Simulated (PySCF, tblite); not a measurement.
# C5H9N: Lewis adducts, NMR shifts, part 2 of 4

tblite 0.8.0 and PySCF 2.14.0. Atoms count from 0.

### 8 Geometry optimisation with GFN2-xTB

This step treats C5H10N−, `C[C@H]1CCC[N-]1`.

What the job is given:

```
{"job": {"kind": "relax", "xc": "GFN2-xTB", "basis": "xTB"}, "charge": -1, "multiplicity": 1}
C      2.158700    -0.322800    -0.405300
C      0.652000    -0.224800    -0.272000
N     -0.121400    -1.067800    -0.792700
C     -1.511400    -0.665500    -0.509900
C     -1.443300     0.356500     0.654900
C     -0.014700     0.874400     0.528000
H      2.540300     0.621100    -0.845500
H      2.637200    -0.430600     0.588200
H      2.425100    -1.168300    -1.045900
H     -2.109600    -1.574200    -0.221300
H     -1.974300    -0.272600    -1.414400
H     -1.600700    -0.138500     1.617100
H     -2.211200     1.152100     0.571000
H      0.492500     1.059800     1.497600
H      0.064100     1.835700    -0.036000
H      0.833000    -0.962500     0.578200
```

The log of the run:

```text
step      E/eV     max force
  0    -509.60908   13.960
  1    -511.39012    5.083
  2    -511.85654    2.538
  3    -512.39486    1.971
  4    -512.53522    1.388
  5    -512.66027    1.092
  6    -512.74894    0.830
  7    -512.80402    0.666
  8    -512.84271    0.662
  9    -512.88643    0.782
 10    -512.92880    0.656
 11    -512.95426    0.314
 12    -512.96521    0.234
 13    -512.97602    0.287
 14    -512.98391    0.251
 15    -512.98897    0.139
 16    -512.99188    0.122
 17    -512.99367    0.113
 18    -512.99551    0.107
 19    -512.99768    0.135
 20    -512.99977    0.122
 21    -513.00168    0.115
 22    -513.00393    0.125
 23    -513.00729    0.149
 24    -513.01214    0.214
 25    -513.01818    0.199
 26    -513.02467    0.251
 27    -513.03093    0.265
 28    -513.03670    0.212
 29    -513.04173    0.175
 30    -513.04558    0.136
 31    -513.04816    0.108
 32    -513.05016    0.126
 33    -513.05247    0.155
 34    -513.05511    0.118
 35    -513.05721    0.143
 36    -513.05904    0.129
 37    -513.06065    0.110
 38    -513.06389    0.108
 39    -513.06591    0.108
 40    -513.06895    0.111
 41    -513.07082    0.105
 42    -513.07230    0.122
 43    -513.07347    0.146
 44    -513.07503    0.095
 45    -513.07760    0.086
 46    -513.07918    0.097
 47    -513.08119    0.092
 48    -513.08262    0.095
 49    -513.08385    0.086
 50    -513.08485    0.065
 51    -513.08581    0.070
 52    -513.08687    0.083
 53    -513.08804    0.087
 54    -513.08946    0.088
 55    -513.09074    0.093
 56    -513.09196    0.077
 57    -513.09295    0.064
 58    -513.09372    0.054
 59    -513.09438    0.054
 60    -513.09506    0.060
 61    -513.09582    0.076
 62    -513.09657    0.079
 63    -513.09714    0.054
 64    -513.09746    0.037
 65    -513.09765    0.031
 66    -513.09784    0.035
 67    -513.09810    0.037
 68    -513.09840    0.035
 69    -513.09869    0.036
 70    -513.09892    0.041
 71    -513.09913    0.040
 72    -513.09933    0.029
 73    -513.09953    0.033
 74    -513.09975    0.036
 75    -513.09999    0.038
 76    -513.10028    0.039
 77    -513.10063    0.041
 78    -513.10106    0.052
 79    -513.10156    0.052
 80    -513.10205    0.057
 81    -513.10247    0.047
 82    -513.10290    0.051
 83    -513.10338    0.052
 84    -513.10399    0.044
 85    -513.10429    0.037
 86    -513.10460    0.038
 87    -513.10480    0.044
 88    -513.10497    0.028
 89    -513.10511    0.029
 90    -513.10524    0.027
 91    -513.10535    0.022
 92    -513.10542    0.017
 93    -513.10547    0.014
 94    -513.10550    0.012
 95    -513.10552    0.009
```

Relaxation path: (not every step is listed)

| step | energy from step 0 (eV) | largest force (eV/Å) |
| --- | --- | --- |
| 0 | 0.0000 | 13.9597 |
| 1 | -1.7810 | 5.0832 |
| 2 | -2.2475 | 2.5380 |
| 3 | -2.7858 | 1.9715 |
| 4 | -2.9261 | 1.3884 |
| 5 | -3.0512 | 1.0922 |
| 6 | -3.1399 | 0.8304 |
| 7 | -3.1949 | 0.6662 |
| 8 | -3.2336 | 0.6622 |
| 16 | -3.3828 | 0.1220 |
| 24 | -3.4031 | 0.2143 |
| 32 | -3.4411 | 0.1265 |
| 40 | -3.4599 | 0.1114 |
| 48 | -3.4735 | 0.0948 |
| 56 | -3.4829 | 0.0773 |
| 64 | -3.4884 | 0.0374 |
| 72 | -3.4903 | 0.0293 |
| 80 | -3.4930 | 0.0566 |
| 88 | -3.4959 | 0.0277 |
| 90 | -3.4962 | 0.0269 |
| 91 | -3.4963 | 0.0216 |
| 92 | -3.4963 | 0.0166 |
| 93 | -3.4964 | 0.0144 |
| 94 | -3.4964 | 0.0117 |
| 95 | -3.4964 | 0.0092 |

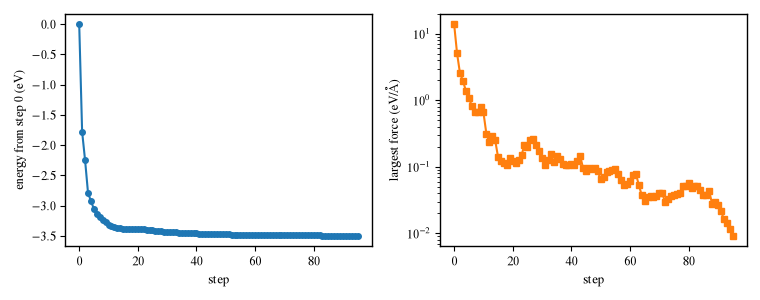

Energy and largest force along the relaxation.

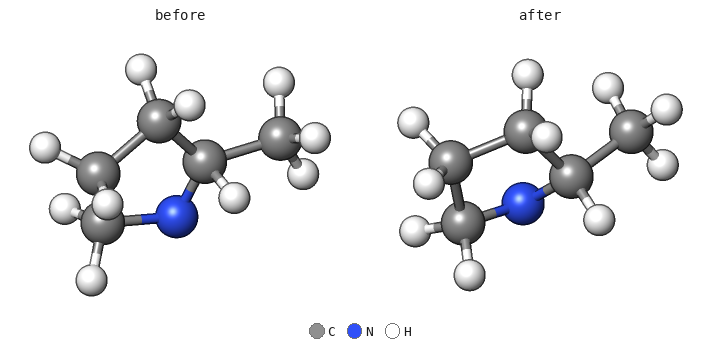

The geometry before (left) and after (right).

Close pairs (by a distance rule), those that changed most:

| bond | before (Å) | after (Å) | change (Å) |
| --- | --- | --- | --- |
| C1–N2 | 1.257 | 1.402 | +0.145 |
| C1–C5 | 1.514 | 1.590 | +0.076 |
| N2–C3 | 1.474 | 1.399 | -0.076 |
| C3–C4 | 1.551 | 1.581 | +0.030 |
| C3–H9 | 1.126 | 1.151 | +0.026 |
| C5–H14 | 1.117 | 1.093 | -0.024 |
| C0–H6 | 1.109 | 1.089 | -0.021 |
| C4–H12 | 1.109 | 1.093 | -0.016 |

The next job starts from the end point, and lists it.

### 9 Harmonic vibrations with GFN2-xTB

What the job is given:

```
{"job": {"kind": "ir", "xc": "GFN2-xTB", "basis": "xTB"}, "charge": -1, "multiplicity": 1}
C      2.105039    -0.184270    -0.514741
C      0.694257    -0.530856    -0.034742
N     -0.190555    -0.811160    -1.086024
C     -1.456568    -0.699598    -0.501661
C     -1.426910     0.553854     0.461788
C      0.053328     0.650147     0.815057
H      2.058552     0.661047    -1.198982
H      2.758017     0.068021     0.325212
H      2.527847    -1.032956    -1.048667
H     -1.757074    -1.584476     0.170921
H     -2.254397    -0.614509    -1.257316
H     -2.066887     0.418762     1.340026
H     -1.768766     1.438760    -0.081514
H      0.240500     0.532916     1.887420
H      0.485123     1.601605     0.492953
H      0.814721    -1.395163     0.722246
```

The log of the run:

```text
mode    cm-1     km/mol
  1      83.5      2.41
  2     191.1      1.22
  3     212.4      9.82
  4     308.8      9.07
  5     468.8      4.29
  6     602.4      2.77
  7     629.3      0.47
  8     761.7     44.90
  9     824.4     26.38
 10     829.2     16.21
 11     871.8     29.54
 12     908.4     27.70
 13     985.1     20.01
 14    1048.0    160.41
 15    1061.7      5.11
 16    1085.2     56.96
 17    1102.3     20.26
 18    1122.7    147.09
 19    1139.2     74.25
 20    1185.6     30.26
 21    1219.9      5.28
 22    1241.7     14.66
 23    1259.4      2.27
 24    1288.2     52.39
 25    1304.2    115.65
 26    1326.3     61.44
 27    1372.0      0.45
 28    1479.1      4.54
 29    1486.3     83.35
 30    1497.0      1.83
 31    1507.2      5.32
 32    1516.6      1.34
 33    2088.7    242.94
 34    2192.3    873.67
 35    2809.5    271.57
 36    2884.9     31.33
 37    2905.5    283.65
 38    2926.1     56.44
 39    2937.4    194.24
 40    2945.5    145.94
 41    3004.5     98.91
 42    3013.7     60.82
ZPE 356.652  H(298)-E 375.782  G(298)-E 278.865 kJ/mol  S 325.06 J/(mol K)
```

Which atoms move in the most intense modes:

| cm⁻¹ | km/mol | atoms |
| --- | --- | --- |
| 1048 | 160.4 | C3 31 %, N2 30 % |
| 1123 | 147.1 | C1 37 %, N2 12 %, C0 10 % |
| 2089 | 242.9 | H15 67 %, H9 25 % |
| 2192 | 873.7 | H9 67 %, H15 27 % |
| 2810 | 271.6 | H10 93 % |
| 2906 | 283.6 | H13 47 %, H11 39 % |
| 2937 | 194.2 | H7 82 %, H12 10 % |
| 2946 | 145.9 | H12 44 %, H14 37 % |

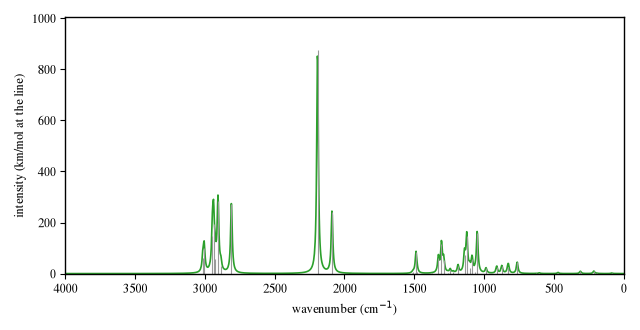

The infrared spectrum from these modes, unscaled. Lines are broadened to a width of 14 cm⁻¹ (Lorentzian).

### 10 Relaxing the molecule at PBE0-D3(BJ)/ma-def2-SVP

This step treats C₅H₁₀N−, `C[C@H]1CCC[N-]1`.

The job, as its differences from that of step 9:

```diff
@@ -1,2 +1,2 @@
-{"job": {"kind": "ir", "xc": "GFN2-xTB", "basis": "xTB"}, "charge": -1, "multiplicity": 1}
+{"job": {"xc": "PBE0", "basis": "ma-def2-SVP", "d3": "d3bj", "grid": 1, "kind": "geom"}, "charge": -1, "multiplicity": 1}
 C      2.105039    -0.184270    -0.514741
```

The log of the run:

```text
step   0  E = -250.79925288  max force = 0.011452
step   1  E = -250.80098537  max force = 0.003139
step   2  E = -250.80097355  max force = 0.001631
step   3  E = -250.80105995  max force = 0.000809
step   4  E = -250.80105096  max force = 0.000230
step   5  E = -250.80105777  max force = 0.000178
step   6  E = -250.80105364  max force = 0.000110
step   7  E = -250.80105575  max force = 0.000083
optimisation converged
```

Run time: 82 s. Hardware: 1 thread of Intel Xeon Platinum 8259CL at 2.50GHz, shared host; peak memory 0.64 GiB.

Step by step:

| step | energy from step 0 (eV) | largest force component (eV/Å) |
| --- | --- | --- |
| 0 | 0.0000 | 0.5889 |
| 1 | -0.0471 | 0.1614 |
| 2 | -0.0468 | 0.0839 |
| 3 | -0.0492 | 0.0416 |
| 4 | -0.0489 | 0.0118 |
| 5 | -0.0491 | 0.0092 |
| 6 | -0.0490 | 0.0057 |
| 7 | -0.0491 | 0.0043 |

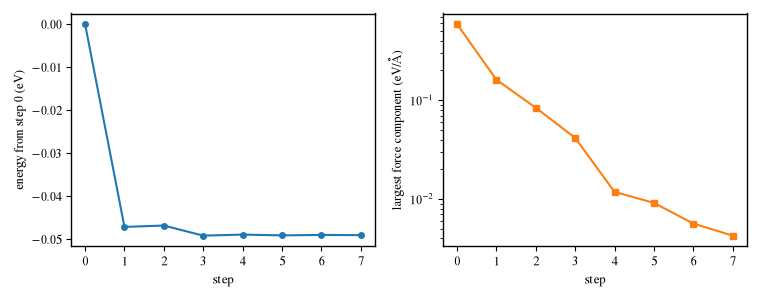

Energy and largest force along the relaxation.

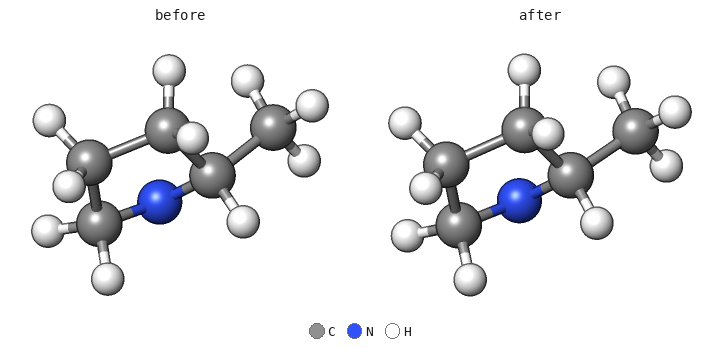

The geometry before (left) and after (right).

Close pairs (by a distance rule), those that changed most:

| bond | before (Å) | after (Å) | change (Å) |
| --- | --- | --- | --- |
| C1–C5 | 1.590 | 1.563 | -0.027 |
| C3–C4 | 1.581 | 1.561 | -0.020 |
| C0–H6 | 1.089 | 1.105 | +0.016 |
| C4–C5 | 1.525 | 1.539 | +0.014 |
| C0–H8 | 1.088 | 1.102 | +0.014 |
| N2–C3 | 1.399 | 1.412 | +0.013 |
| C5–H13 | 1.095 | 1.108 | +0.013 |
| C4–H11 | 1.095 | 1.108 | +0.013 |

The end geometry stands in the next job.

| at the end point | value |
| --- | --- |
| point group (found at 0.08 Å tolerance) | C1 |
| rotational constants (GHz, main isotopes) | 6.689, 3.171, 2.383 |

### 11 Harmonic vibrations (C₅H₁₀N−): PBE0-D3(BJ)/ma-def2-SVP

What the job is given:

```
{"job": {"xc": "PBE0", "basis": "ma-def2-SVP", "d3": "d3bj", "grid": 2, "kind": "hessian"}, "charge": -1, "multiplicity": 1}
C      2.132424    -0.228573    -0.417218
C      0.690161    -0.495919    -0.016372
N     -0.158204    -0.770637    -1.108838
C     -1.443732    -0.706170    -0.528351
C     -1.454906     0.547097     0.402563
C      0.035364     0.691769     0.759692
H      2.169305     0.635026    -1.104928
H      2.775171    -0.016864     0.457120
H      2.545387    -1.098884    -0.953268
H     -1.688408    -1.596672     0.146183
H     -2.257524    -0.675119    -1.280971
H     -2.097835     0.421351     1.296196
H     -1.821352     1.430269    -0.148362
H      0.223544     0.646648     1.850664
H      0.450493     1.646980     0.390230
H      0.721070    -1.355374     0.742531
```

The log of the run:

```text
coarse grid: 12696 points
cycle   1  E = -250.6159545508  dE =  5.687e-01  |g| = 6.878e-01  |ddm| = 4.549e+00
cycle   2  E = -247.8256415128  dE =  2.790e+00  |g| = 2.640e+00  |ddm| = 9.808e+02
cycle   3  E = -250.7415516948  dE = -2.916e+00  |g| = 2.845e-01  |ddm| = 9.806e+02
cycle   4  E = -250.7585024766  dE = -1.695e-02  |g| = 1.572e-01  |ddm| = 1.233e+00
cycle   5  E = -250.7646712746  dE = -6.169e-03  |g| = 2.970e-02  |ddm| = 4.118e-01
cycle   6  E = -250.7648465072  dE = -1.752e-04  |g| = 1.365e-02  |ddm| = 1.005e-01
cycle   7  E = -250.7648874027  dE = -4.090e-05  |g| = 3.361e-03  |ddm| = 4.004e-02
cycle   8  E = -250.7648904397  dE = -3.037e-06  |g| = 9.194e-04  |ddm| = 2.079e-02
final grid: 120752 points
cycle   9  E = -250.8011312723  dE = -2.592e-05  |g| = 7.327e-03  |ddm| = 8.857e-02
cycle  10  E = -250.8011128357  dE =  1.844e-05  |g| = 1.103e-02  |ddm| = 7.996e-02
cycle  11  E = -250.8011456802  dE = -3.284e-05  |g| = 1.987e-03  |ddm| = 5.478e-02
cycle  12  E = -250.8011466079  dE = -9.278e-07  |g| = 3.332e-04  |ddm| = 8.951e-03
cycle  13  E = -250.8011466314  dE = -2.344e-08  |g| = 9.074e-05  |ddm| = 1.176e-03
cycle  14  E = -250.8011466334  dE = -2.010e-09  |g| = 2.817e-05  |ddm| = 5.970e-04
cycle  15  E = -250.8011466336  dE = -2.138e-10  |g| = 6.137e-06  |ddm| = 2.831e-04
cycle  16  E = -250.8011466336  dE = -9.948e-12  |g| = 2.180e-06  |ddm| = 7.740e-05
converged SCF energy = -250.8011466336

mode    cm-1
  1     113.2
  2     235.8
  3     262.6
  4     320.5
  5     495.4
  6     601.7
  7     638.0
  8     798.9
  9     817.2
 10     872.2
 11     895.8
 12     901.6
 13     959.2
 14    1027.1
 15    1087.6
 16    1111.5
 17    1126.7
 18    1165.4
 19    1195.7
 20    1199.6
 21    1236.7
 22    1252.3
 23    1266.0
 24    1283.4
 25    1319.9
 26    1337.7
 27    1374.3
 28    1432.1
 29    1437.6
 30    1442.4
 31    1456.5
 32    1462.0
 33    2538.2
 34    2589.2
 35    2989.4
 36    2994.2
 37    3008.8
 38    3012.8
 39    3056.7
 40    3078.7
 41    3097.4
 42    3119.2
ZPE 368.518  H(298)-E 386.944  G(298)-E 291.590 kJ/mol  S 319.82 J/(mol K)
```

It took 10 min on 1 thread of Intel Xeon Platinum 8259CL at 2.50GHz, shared host; peak memory 2.3 GiB.

Zero-point energy 368.52 kJ/mol (xTB gave 356.65).

### 12 Single point (C5H10N−): wB97X-D3(BJ)/ma-def2-TZVP

Geometry: PBE0-D3(BJ)/ma-def2-SVP.

The job, as its differences from that of step 11:

```diff
@@ -1,2 +1,2 @@
-{"job": {"xc": "PBE0", "basis": "ma-def2-SVP", "d3": "d3bj", "grid": 2, "kind": "hessian"}, "charge": -1, "multiplicity": 1}
+{"job": {"kind": "sp", "xc": "wB97X", "basis": "ma-def2-TZVP", "d3": "d3bj", "grid": 2}, "charge": -1, "multiplicity": 1}
 C      2.132424    -0.228573    -0.417218
```

The log of the run:

```text
coarse grid: 12696 points
cycle   1  E = -251.3871687224  dE =  8.883e-01  |g| = 6.500e-01  |ddm| = 2.920e+00
cycle   2  E = -251.2500045118  dE =  1.372e-01  |g| = 1.021e+00  |ddm| = 9.967e+01
cycle   3  E = -251.5049484632  dE = -2.549e-01  |g| = 7.691e-02  |ddm| = 9.390e+01
cycle   4  E = -251.5065569261  dE = -1.608e-03  |g| = 3.349e-02  |ddm| = 2.348e+00
cycle   5  E = -251.5069018106  dE = -3.449e-04  |g| = 6.540e-03  |ddm| = 1.312e+00
cycle   6  E = -251.5069418693  dE = -4.006e-05  |g| = 2.141e-03  |ddm| = 7.587e-01
cycle   7  E = -251.5069502650  dE = -8.396e-06  |g| = 9.533e-04  |ddm| = 3.685e-01
final grid: 120752 points
cycle   8  E = -251.4881657281  dE = -5.590e-05  |g| = 2.730e-03  |ddm| = 1.355e-01
cycle   9  E = -251.4881675092  dE = -1.781e-06  |g| = 1.950e-03  |ddm| = 6.321e-02
cycle  10  E = -251.4881684565  dE = -9.473e-07  |g| = 4.463e-04  |ddm| = 1.853e-02
cycle  11  E = -251.4881685966  dE = -1.402e-07  |g| = 3.356e-04  |ddm| = 2.579e-02
cycle  12  E = -251.4881686404  dE = -4.378e-08  |g| = 8.510e-05  |ddm| = 1.015e-02
cycle  13  E = -251.4881686573  dE = -1.687e-08  |g| = 4.872e-05  |ddm| = 1.248e-02
cycle  14  E = -251.4881686603  dE = -3.017e-09  |g| = 1.349e-05  |ddm| = 5.507e-03
converged SCF energy = -251.4881686603
```

It took 36 s on 1 thread of Intel Xeon Platinum 8259CL at 2.50GHz, shared host; peak memory 1.1 GiB.

### 13 Single point (C5H10N−): wB97X-D3(BJ)/ma-def2-TZVP in dichloromethane

Geometry: PBE0-D3(BJ)/ma-def2-SVP.

The job, as its differences from that of step 12:

```diff
@@ -1,2 +1,2 @@
-{"job": {"kind": "sp", "xc": "wB97X", "basis": "ma-def2-TZVP", "d3": "d3bj", "grid": 2}, "charge": -1, "multiplicity": 1}
+{"job": {"kind": "sp", "xc": "wB97X", "basis": "ma-def2-TZVP", "d3": "d3bj", "grid": 2, "solvent": "dichloromethane"}, "charge": -1, "multiplicity": 1}
 C      2.132424    -0.228573    -0.417218
```

The log of the run:

```text
final grid: 120752 points
cycle   1  E = -251.5729083624  dE = -4.109e-03  |g| = 5.540e-02  |ddm| = 1.890e+00
cycle   2  E = -251.5732747122  dE = -3.663e-04  |g| = 5.884e-02  |ddm| = 5.119e-01
cycle   3  E = -251.5740531154  dE = -7.784e-04  |g| = 7.314e-03  |ddm| = 1.365e-01
cycle   4  E = -251.5741216311  dE = -6.852e-05  |g| = 3.936e-03  |ddm| = 1.437e-01
cycle   5  E = -251.5741352385  dE = -1.361e-05  |g| = 1.218e-03  |ddm| = 4.704e-02
cycle   6  E = -251.5741375644  dE = -2.326e-06  |g| = 4.796e-04  |ddm| = 1.194e-02
cycle   7  E = -251.5741380080  dE = -4.436e-07  |g| = 1.986e-04  |ddm| = 7.224e-03
cycle   8  E = -251.5741380510  dE = -4.294e-08  |g| = 6.213e-05  |ddm| = 1.578e-03
cycle   9  E = -251.5741380572  dE = -6.259e-09  |g| = 1.630e-05  |ddm| = 9.177e-04
converged SCF energy = -251.5741380572
```

Run time: 28 s. Hardware: 1 thread of Intel Xeon Platinum 8259CL at 2.50GHz, shared host; peak memory 1.4 GiB.

### 14 Single point (C₅H₉N): wB97X-D3(BJ)/ma-def2-TZVP in dichloromethane

Geometry: PBE0-D3(BJ)/ma-def2-SVP.

What the job is given:

```
{"job": {"kind": "sp", "xc": "wB97X", "basis": "ma-def2-TZVP", "d3": "d3bj", "grid": 2, "solvent": "dichloromethane"}, "charge": 0, "multiplicity": 1}
C      2.142504    -0.316731    -0.400044
C      0.662723    -0.233425    -0.249005
N     -0.138799    -1.060225    -0.795841
C     -1.508940    -0.680111    -0.489295
C     -1.440119     0.360353     0.643569
C     -0.003716     0.876127     0.536751
H      2.539902     0.615316    -0.834504
H      2.625747    -0.439570     0.583145
H      2.416111    -1.161448    -1.044708
H     -2.100248    -1.571557    -0.226602
H     -1.967341    -0.268594    -1.407489
H     -1.592290    -0.131746     1.617219
H     -2.200076     1.149785     0.554441
H      0.485075     1.061715     1.506463
H      0.071551     1.818765    -0.036499
```

The log of the run:

```text
final grid: 115384 points
cycle   1  E = -250.9194653693  dE = -8.344e-04  |g| = 2.602e-02  |ddm| = 3.221e-01
cycle   2  E = -250.9195155819  dE = -5.021e-05  |g| = 2.758e-02  |ddm| = 8.799e-02
cycle   3  E = -250.9196704165  dE = -1.548e-04  |g| = 3.530e-03  |ddm| = 2.265e-02
cycle   4  E = -250.9196793890  dE = -8.973e-06  |g| = 1.275e-03  |ddm| = 2.620e-02
cycle   5  E = -250.9196804261  dE = -1.037e-06  |g| = 4.456e-04  |ddm| = 7.805e-03
cycle   6  E = -250.9196805226  dE = -9.655e-08  |g| = 1.105e-04  |ddm| = 1.923e-03
cycle   7  E = -250.9196805317  dE = -9.067e-09  |g| = 4.157e-05  |ddm| = 8.191e-04
converged SCF energy = -250.9196805317
```

It took 21 s on 1 thread of Intel Xeon Platinum 8259CL at 2.50GHz, shared host; peak memory 1.3 GiB.

(Part 2 of 4 ends here.)
